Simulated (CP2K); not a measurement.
**NO2F (SMILES O=[N+]([O-])F) at PM6**

What is the energy change on altering one bond length of NO2F at PM6? 

The calculation is run with CP2K 2026.2.

3 further runs of the same task are left out: 2 that didn't finish, 1 set aside as unsound or not needed.

### 1 Starting point

The species is NO2F (4 atoms), meant as a singlet with charge 0. SMILES: `O=[N+]([O-])F`. The coordinates come from a PBE0-D4/def2-TZVP relaxation.

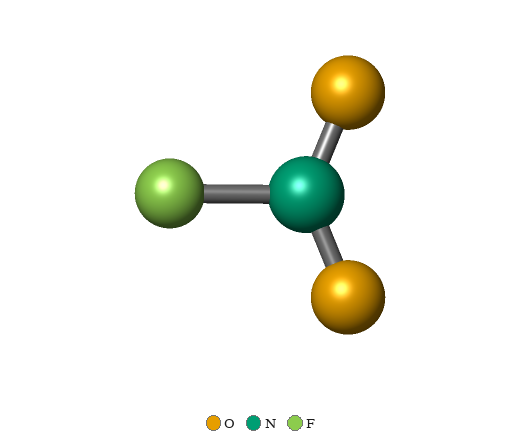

Viewed from a chosen angle; oxygen amber, nitrogen teal, fluorine green.

### 2 The energy at PM6

Input file qs.inp:

```
&GLOBAL
 PROJECT qs
 RUN_TYPE ENERGY
 PRINT_LEVEL MEDIUM
&END GLOBAL

&FORCE_EVAL
 METHOD QUICKSTEP
 &DFT
  CHARGE 0
  MULTIPLICITY 1
  &QS
   METHOD PM6
   EPS_DEFAULT 1.0E-10
   &SE
    &COULOMB
     CUTOFF [angstrom] 50
     RC_RANGE [angstrom] 0
    &END COULOMB
    &EXCHANGE
     CUTOFF [angstrom] 50
     RC_RANGE [angstrom] 0
    &END EXCHANGE
   &END SE
  &END QS
  &POISSON
   PERIODIC NONE
   POISSON_SOLVER ANALYTIC
  &END POISSON
  &SCF
   SCF_GUESS ATOMIC
   EPS_SCF 1.0E-07
   MAX_SCF 40
   &OT ON
    MINIMIZER DIIS
    PRECONDITIONER FULL_ALL
   &END OT
   &OUTER_SCF
    EPS_SCF 1.0E-07
    MAX_SCF 8
   &END OUTER_SCF
  &END SCF
  &PRINT
   &MOMENTS
    PERIODIC F
    REFERENCE COM
    MAX_MOMENT 1
   &END MOMENTS
   &MO_CUBES
    NLUMO 1
    NHOMO -1
    WRITE_CUBE F
   &END MO_CUBES
   &HIRSHFELD OFF
   &END HIRSHFELD
  &END PRINT
 &END DFT
 &SUBSYS
  &CELL
   ABC [angstrom] 17.2 17.7 18
   PERIODIC NONE
  &END CELL
  &COORD
   UNIT bohr
   O      0.3558165     0.8880390     2.1169657
   N      0.1506490    -0.1356823     0.1684502
   O      0.9006057    -2.0195125    -0.7122000
   F     -1.4070712     1.2671559    -1.5732159
  &END COORD
  &TOPOLOGY
   &CENTER_COORDINATES
   &END CENTER_COORDINATES
  &END TOPOLOGY
 &END SUBSYS
&END FORCE_EVAL
```

Command:

```bash
$ OMP_NUM_THREADS=1 cp2k.psmp -i qs.inp -o qs.out
```

The program printed:

```text
CP2K| version string:                                       CP2K version 2026.2
[...]
 GLOBAL| Method name                                                        CP2K
[...]
 GLOBAL| Run type                                                         ENERGY
[...]
                             - Atoms:                                          4
[...]
                             - Spherical basis functions:                     16
[...]
 Number of electrons:                                                         24
[...]
     1 OT DIIS     0.15E+00    0.0     0.49413982       -41.7541586518 -4.18E+01
[...]
     8 OT DIIS     0.15E+00    0.0     0.00000004       -45.1803666757 -5.76E-13
  *** SCF run converged in     8 steps ***
  Core-core repulsion energy [eV]:                           1511.08049295438605
  Core Hamiltonian energy [eV]:                             -2050.00280111528309
  Two-electron integral energy [eV]:                        -1380.99598446305458
  Electronic energy [eV]:                                   -2740.50079334681004
  Total energy [eV]:                                        -1229.42030039242422
  Atomic reference energy [eV]:                              1228.24820071452609
  Heat of formation [kcal/mol]:                               -27.02926282744551
[...]
 SE_DIPOLE| Moment [Debye]         -0.12912977       0.11633553      -0.14440758
 SE_DIPOLE| Derivative [a.u.]       0.00000000       0.00000000       0.00000000
 *** WARNING in qs_scf_post_se.F:140 :: Printing of MO cube files not ***
 *** implemented for Semi-Empirical method.                           ***
 ENERGY| Total FORCE_EVAL ( QS ) energy [hartree]            -45.180366675699531
[...]
```

It took 0.48 s on 1 thread of Arm Neoverse V2, shared host.

### 3 The distorted shape

Input file molecule.inp:

```
&GLOBAL
   PROJECT_NAME molecule
   RUN_TYPE ENERGY
   PRINT_LEVEL MEDIUM
&END GLOBAL
&FORCE_EVAL
   METHOD QUICKSTEP
   &DFT
      CHARGE 0
      MULTIPLICITY 1
      &QS
         METHOD PM6
         EPS_DEFAULT 1.0E-10
         &SE
            &COULOMB
               CUTOFF [angstrom] 50
               RC_RANGE [angstrom] 0
            &END COULOMB
            &EXCHANGE
               CUTOFF [angstrom] 50
               RC_RANGE [angstrom] 0
            &END EXCHANGE
         &END SE
      &END QS
      &POISSON
         PERIODIC NONE
         POISSON_SOLVER ANALYTIC
      &END POISSON
      &SCF
         SCF_GUESS ATOMIC
         EPS_SCF 1.0E-07
         MAX_SCF 40
         &OT ON
            MINIMIZER DIIS
            PRECONDITIONER FULL_ALL
         &END OT
         &OUTER_SCF
            EPS_SCF 1.0E-07
            MAX_SCF 8
         &END OUTER_SCF
      &END SCF
      &PRINT
         &MOMENTS
            PERIODIC F
            REFERENCE COM
            MAX_MOMENT 1
         &END MOMENTS
         &MO_CUBES
            NLUMO 1
            NHOMO -1
            WRITE_CUBE F
         &END MO_CUBES
         &HIRSHFELD OFF
         &END HIRSHFELD
      &END PRINT
   &END DFT
   &SUBSYS
      &CELL
         ABC [angstrom] 17.3 17.9 18.1
         PERIODIC NONE
      &END CELL
      &COORD
         UNIT bohr
         O      0.5895209     0.6775726     2.3782676
         N      0.3843533    -0.3461487     0.4297521
         O      1.1343100    -2.2299789    -0.4508981
         F     -1.4070712     1.2671559    -1.5732159
      &END COORD
      &TOPOLOGY
         &CENTER_COORDINATES
         &END CENTER_COORDINATES
      &END TOPOLOGY
   &END SUBSYS
&END FORCE_EVAL
```

Command:

```bash
$ OMP_NUM_THREADS=1 cp2k.psmp molecule.inp > molecule.out
```

The program printed:

```text
CP2K| version string:                                       CP2K version 2026.2
[...]
 GLOBAL| Method name                                                        CP2K
[...]
 GLOBAL| Run type                                                         ENERGY
[...]
                             - Atoms:                                          4
[...]
                             - Spherical basis functions:                     16
[...]
 Number of electrons:                                                         24
[...]
     1 OT DIIS     0.15E+00    0.0     0.48524227       -41.8389619164 -4.18E+01
[...]
     8 OT DIIS     0.15E+00    0.0     0.00000006       -45.1638025893 -1.18E-12
  *** SCF run converged in     8 steps ***
  Core-core repulsion energy [eV]:                           1454.18674924152629
  Core Hamiltonian energy [eV]:                             -2049.31844133450204
  Two-electron integral energy [eV]:                        -1267.67575316980424
  Electronic energy [eV]:                                   -2683.15631791940450
  Total energy [eV]:                                        -1228.96956867787799
  Atomic reference energy [eV]:                              1228.24820071452609
  Heat of formation [kcal/mol]:                               -16.63514174127230
[...]
 SE_DIPOLE| Moment [Debye]         -0.92579875       0.83378341      -1.03514345
 SE_DIPOLE| Derivative [a.u.]       0.00000000       0.00000000       0.00000000
 *** WARNING in qs_scf_post_se.F:140 :: Printing of MO cube files not ***
 *** implemented for Semi-Empirical method.                           ***
 ENERGY| Total FORCE_EVAL ( QS ) energy [hartree]            -45.163802589252391
[...]
```

Wall time 0.48 s (1 thread of Arm Neoverse V2, shared host).

### 4 Summary of results

Level: PM6.

| quantity | value |
| --- | --- |
| first shape: total energy | -45.18037 Eh |
| first shape: dipole moment | 0.23 D |
| first shape: heat of formation | -27.0 kcal/mol |
| distorted shape: total energy | -45.16380 Eh |
| distorted shape: dipole moment | 1.62 D |
| distorted shape: heat of formation | -16.6 kcal/mol |
| energy change with the N2–F4 bond stretched from 1.442 to 1.659 Å | 0.451 eV |

In words: With the N2–F4 bond stretched from 1.442 to 1.659 Å the energy rises by 0.45 eV (10.4 kcal/mol). The first shape isn't relaxed at this level, so the change isn't measured from a minimum.
